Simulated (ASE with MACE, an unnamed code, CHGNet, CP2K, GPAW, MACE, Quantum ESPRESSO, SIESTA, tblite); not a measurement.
**Machine-learned potentials runs on twisted 2H-MoTe2/1T-TiSe2 bilayer, 21.79° (42 atoms)**

Aim: run twisted 2H-MoTe2/1T-TiSe2 bilayer, 21.79° (42 atoms) in machine-learned potentials and see how near its forces come to a plane-wave reference.

Main program and level: ASE with MACE; the method is named at each step.

## (1) Starting point

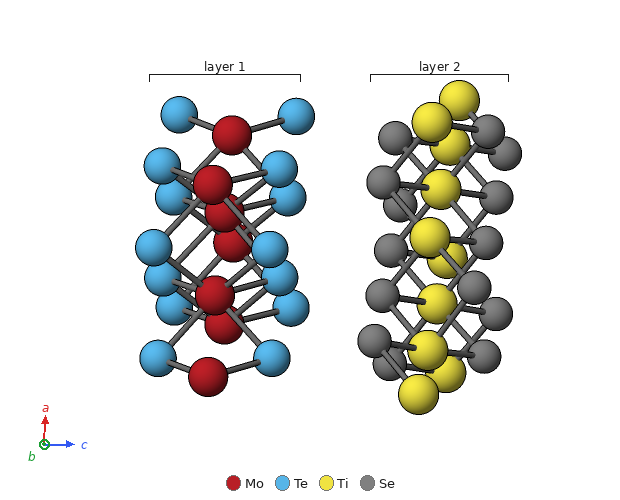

The cell as given, from the side, with the c axis across the page (molybdenum red, tellurium blue, titanium yellow, selenium grey). Some periodic images of atoms are drawn too.

The cell holds 42 atoms: 7 Mo, 14 Te, 7 Ti and 14 Se. Cell: a = 9.339 Å, b = 9.339 Å, c = 26.040 Å, α = 90.0°, β = 90.0°, γ = 120.0°. 2H-MoTe2 (a = 3.52 Å) under 1T-TiSe2 (a = 3.54 Å), bilayer, commensurate cell of 7 unit cells a layer, twist 21.79 deg, both strained to the mean lattice constant; facing planes 3.34 Å apart; 16 Å of vacuum; layers as built, displaced by a Gaussian of 0.01 Å. Then every atom was moved at random, 0.03 Å r.m.s. a Cartesian component. Regions: layer 1, 21 atoms (7 Mo and 14 Te); layer 2, 21 atoms (7 Ti and 14 Se). Vacuum lies along c.

The yardstick, on the same geometry:

```
method                 : Kohn-Sham DFT, PBE, SSSP efficiency 1.3.0 pseudopotentials, plane waves (Quantum ESPRESSO 7.5); sssp-pbe-1.3.0-efficiency, cutoffs 45/360 Ry, Γ point
r.m.s. force component : 0.4594 eV/Å
longest force          : 1.826 eV/Å
time                   : 8.5 min on 4 MPI ranks of Arm Neoverse V2, shared host
CPU time               : 34 min
```

## (2) MACE MPA-0 medium potential

Method: machine-learned interatomic potential MACE MPA-0 medium, trained on PBE(+U) plane-wave data.

run.py

```python
import numpy as np
from ase.io import read
import mlip  # loads the published weights by name

atoms = read("structure.xyz")
atoms.calc = mlip.calc("mace-mpa-0-medium")
energy = atoms.get_potential_energy()
forces = atoms.get_forces()
print(f"energy {energy:.6f} eV")
print("forces (eV/A)")
for i, (a, f) in enumerate(zip(atoms, forces)):
    print(f"{i:4d} {a.symbol:2s} {f[0]:10.5f} {f[1]:10.5f} {f[2]:10.5f}")
```

structure.xyz

```xyz
42
Lattice="9.33950 0.00000 0.00000 -4.66975 8.08824 0.00000 0.00000 0.00000 26.04000" Properties=species:S:1:pos:R:3 pbc="T T T"
Mo 0.65465 1.95371 9.75432
Te 2.00617 0.35580 11.63389
Te 2.01635 0.35790 8.01433
Mo 0.01672 5.32562 9.75302
Te 1.36240 3.84070 11.58155
Te 1.32042 3.84353 7.96251
Mo 4.02691 0.80122 9.78713
Te 0.64825 7.29883 11.57869
Te 0.66138 7.34485 7.98386
Mo 3.38459 4.24544 9.81630
Te 4.65840 2.69880 11.59848
Te 4.62866 2.76052 8.06250
Mo 2.64158 7.73592 9.75563
Te 3.97074 6.13889 11.63311
Te 4.03639 6.17092 8.00652
Mo 6.62619 3.02403 9.80562
Te 8.00451 1.54874 11.62321
Te 8.02772 1.56516 7.99324
Mo -3.36045 6.51637 9.78844
Te -1.96601 4.98794 11.58129
Te -2.00748 5.01366 8.05626
Ti -2.03256 5.76206 16.47941
Se -0.63807 7.33992 17.98348
Se -0.00177 5.41330 14.95920
Ti 4.67115 8.07805 16.49504
Se 1.25350 1.58457 18.11681
Se -2.65732 7.68553 15.00659
Ti 0.70182 3.41639 16.45832
Se 2.03498 5.00064 18.04442
Se 2.68053 3.08243 14.92196
Ti 1.29235 6.88592 16.48801
Se 7.34071 0.37926 18.02984
Se 3.33280 6.55730 14.92561
Ti 3.36549 1.14157 16.47785
Se 4.71425 2.68829 18.06030
Se 5.36148 0.76588 14.90295
Ti 4.04573 4.62526 16.52524
Se 5.31273 6.11608 18.04442
Se 5.97831 4.23791 14.99383
Ti 6.67578 2.32796 16.50962
Se -1.27806 3.79217 18.03921
Se -0.67151 1.97175 14.94696
```

Command:

```sh
$ OMP_NUM_THREADS=1 python run.py > output.txt
```

Output:

```text
energy -252.307593 eV
forces (eV/A)
   0 Mo    0.21327   -0.40412    0.76048
   1 Te   -0.08377    0.29514   -0.54141
   2 Te   -0.05442    0.16556   -0.32264
   3 Mo    0.23572    0.62833    0.50138
   4 Te   -0.21347   -0.02638    0.31429
   5 Te    0.46156    0.02272   -0.36163
   6 Mo   -0.19510   -0.25984    0.35157
   7 Te    0.09407   -0.12151    0.06557
   8 Te   -0.07426   -0.24559   -0.38392
   9 Mo   -0.78838    0.30814   -0.03995
  10 Te    0.06268   -0.11151    0.82604
  11 Te    0.33163   -0.52496   -1.46070
  12 Mo    0.29244   -0.15862    0.66483
  13 Te    0.20142    0.38529   -0.23815
  14 Te   -0.42512    0.05963   -0.54548
  15 Mo    0.52584    0.41060    0.17809
  16 Te   -0.01238   -0.25613   -0.23118
  17 Te   -0.33407   -0.08858   -0.62886
  18 Mo    0.02823    0.32600    0.84233
  19 Te   -0.15674   -0.07306    0.22757
  20 Te   -0.11759   -0.36092   -0.93580
  21 Ti    0.29420   -0.16714    0.36844
  22 Se   -0.24918   -0.11372    0.53872
  23 Se   -0.08352   -0.19231   -0.18907
[...]
34 Se   -0.26506   -0.10582    0.04997
  35 Se   -0.10439    0.10468    0.24560
  36 Ti   -0.52022   -0.06177   -0.19593
  37 Se    0.26128    0.33610    0.29076
  38 Se    0.16172   -0.04232   -0.50063
  39 Ti    0.08907   -0.26472    0.02252
  40 Se   -0.22810    0.37795    0.04183
  41 Se    0.10170   -0.27895    0.06767
```

Banners, paths, timers and routine set-up lines are dropped from the logs unmarked, and long logs keep their key lines alone; longer cuts are marked.

Compared with the plane-wave run:

* r.m.s. force component: 0.3395 eV/Å
* r.m.s. difference of force components: 223.7 meV/Å
* longest difference of force vectors: 1026 meV/Å
* force difference over r.m.s. force: 48.69 %
* slope of forces against the reference's: 0.6545
* correlation of force components: 0.8858

Length of the force difference by element (eV/Å):

```csv
element,atoms,mean,most
Mo,7,0.41,0.52
Se,14,0.33,0.43
Te,14,0.16,0.29
Ti,7,0.62,1.0
```

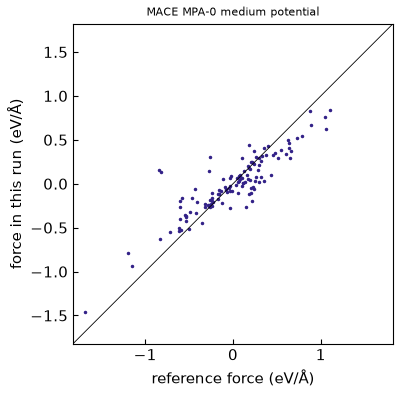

Force components against those of the reference; the line marks equality.

A closer look about Te21, picked at random: 11 atoms, nearest first, numbered in the order of the input, with positions taken from that point.

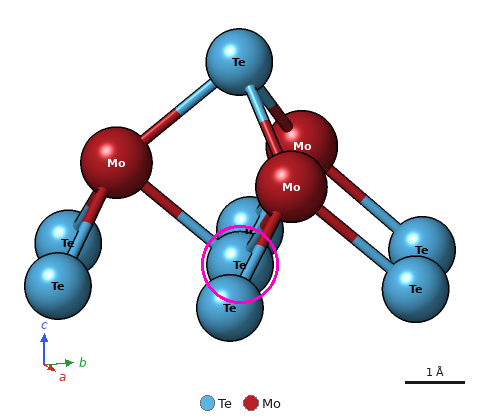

The atoms of the table, within 3.5 Å (arrows a, b, c point along x, y, z); some may hide others; the central atom is ringed.

```csv
atom,x,y,z,distance (Å),bonds,Fx,Fy,Fz (eV/Å)
Te21,0.00,0.00,0.00,0.00,3,-0.12,-0.36,-0.94
Mo4,2.02,0.31,1.70,2.66,6,0.24,0.63,0.50
Mo19,-1.35,1.50,1.73,2.66,6,0.03,0.33,0.84
Mo16,-0.71,-1.99,1.75,2.74,6,0.53,0.41,0.18
Te3,-0.65,3.43,-0.04,3.49,3,-0.05,0.17,-0.32
Te15,-3.30,1.16,-0.05,3.49,3,-0.43,0.06,-0.55
Te18,0.70,-3.45,-0.06,3.52,3,-0.33,-0.09,-0.63
Te12,-2.70,-2.25,0.01,3.52,3,0.33,-0.52,-1.46
Te20,0.04,-0.03,3.53,3.53,3,-0.16,-0.07,0.23
Te6,3.33,-1.17,-0.09,3.53,3,0.46,0.02,-0.36
Te9,2.67,2.33,-0.07,3.54,3,-0.07,-0.25,-0.38
```

Atoms are counted from 1 here, from 0 in the log.

Forces lie 49 % from the reference's.

## (3) MACE MP-0b2 small potential

Method: machine-learned interatomic potential MACE MP-0b2 small, trained on PBE(+U) plane-wave data.

run.py: that of step 2 with these lines changed.

```diff
@@ -5,3 +5,3 @@
 atoms = read("structure.xyz")
-atoms.calc = mlip.calc("mace-mpa-0-medium")
+atoms.calc = mlip.calc("mace-mp-0b2-small")
 energy = atoms.get_potential_energy()
```

structure.xyz is that of step 2.

Output:

```text
energy -252.194487 eV
forces (eV/A)
   0 Mo    0.22601   -0.36352    1.01585
   1 Te   -0.09695    0.17500   -0.66804
   2 Te   -0.00022    0.10175   -0.31543
   3 Mo    0.29396    0.58059    0.63170
   4 Te   -0.14962   -0.03725    0.13392
   5 Te    0.48316    0.04709   -0.40888
   6 Mo   -0.21568   -0.24924    0.47153
   7 Te    0.04453   -0.13297   -0.11557
   8 Te   -0.12549   -0.25112   -0.39120
   9 Mo   -0.78457    0.34317    0.04791
  10 Te    0.01121   -0.10716    0.71470
  11 Te    0.25565   -0.41171   -1.52239
  12 Mo    0.28389   -0.16656    0.80717
  13 Te    0.10916    0.44588   -0.28856
  14 Te   -0.42478   -0.01588   -0.56736
  15 Mo    0.48725    0.28369    0.26196
  16 Te    0.10947   -0.22688   -0.29488
  17 Te   -0.30721   -0.04937   -0.67652
  18 Mo    0.01946    0.35915    1.09130
  19 Te   -0.11746   -0.01253    0.06388
  20 Te   -0.10361   -0.33181   -0.95228
  21 Ti    0.21034   -0.16736    0.33858
  22 Se   -0.22674   -0.10409    0.51815
  23 Se   -0.07287   -0.16142   -0.17017
[...]
34 Se   -0.22044   -0.07638    0.06441
  35 Se   -0.08265    0.06777    0.27217
  36 Ti   -0.41852   -0.05302   -0.13231
  37 Se    0.19840    0.31880    0.29639
  38 Se    0.12870   -0.02149   -0.46596
  39 Ti    0.02774   -0.20610    0.03187
  40 Se   -0.14509    0.29935    0.04293
  41 Se    0.07072   -0.23121    0.00232
```

Numbers from this run, and their distance from the reference:

| Quantity | Value |
| --- | --- |
| r.m.s. force component | 0.346 eV/Å |
| r.m.s. difference of force components | 225.9 meV/Å |
| longest difference of force vectors | 994.5 meV/Å |
| force difference over r.m.s. force | 49.16 % |
| slope of forces against the reference's | 0.6627 |
| correlation of force components | 0.88 |

Against the first run (49 %), the force difference from the reference is 49 %.

## (4) All runs compared

Differences are against the plane-wave reference, forces as r.m.s. over components; share is that over the reference's r.m.s. force, slope the least-squares factor from reference forces to these. Total energies of different programs have different zeros and aren't compared.

```
                        run  Δ force, r.m.s. (meV/Å)  share (%)  slope  cores  CPU time  memory (GiB)
                  reference                        -          -      -      4    34 min           3.6
MACE MPA-0 medium potential                      224       48.7  0.654      1         -             -
MACE MP-0b2 small potential                      226       49.2  0.663      1         -             -
```

CPU time is summed over cores on a shared host, where runs went side by side, so it is rough. Memory under MPI is the largest rank's times the ranks.

## (5) Outcome

```
nearest in forces : a tie at 49 % of 2 runs: MACE MPA-0 medium potential; MACE MP-0b2 small potential
```

**Reading.** Machine-learned potentials differ by 49 % in each run; they were trained on other programs' data. Among those trained on PBE data the slope goes as low as 0.65, with a correlation of 0.89, so directions differ as well as sizes. Machine-learned potentials mimic data converged in k, so the reference's own k-point error enters their differences. The reference's PBE has no dispersion term, which matters for the binding between molecules or layers. The runs have no spin polarisation, so any moments at edges, vacancies or dangling bonds can't form. The electronic-structure runs sample only Γ, in a cell whose shortest periodic width is 8 Å, which is coarse for a cell with partly filled levels. Spin–orbit coupling is left out, which matters for the levels of the heavy elements.

[Also dropped from logs without a mark: logging warnings of Python, and SIESTA's first energy breakdown and zero terms.]

[Logs are printed without paths, hosts, clocks, repeated set-up lines and the standing remarks that a program may print on its own settings, such as how far it seeks lower states.]

[Hosts, paths, dates, database ids (printed as entryN), source tags and the programs' standing remarks are cut or masked in the printed files.]
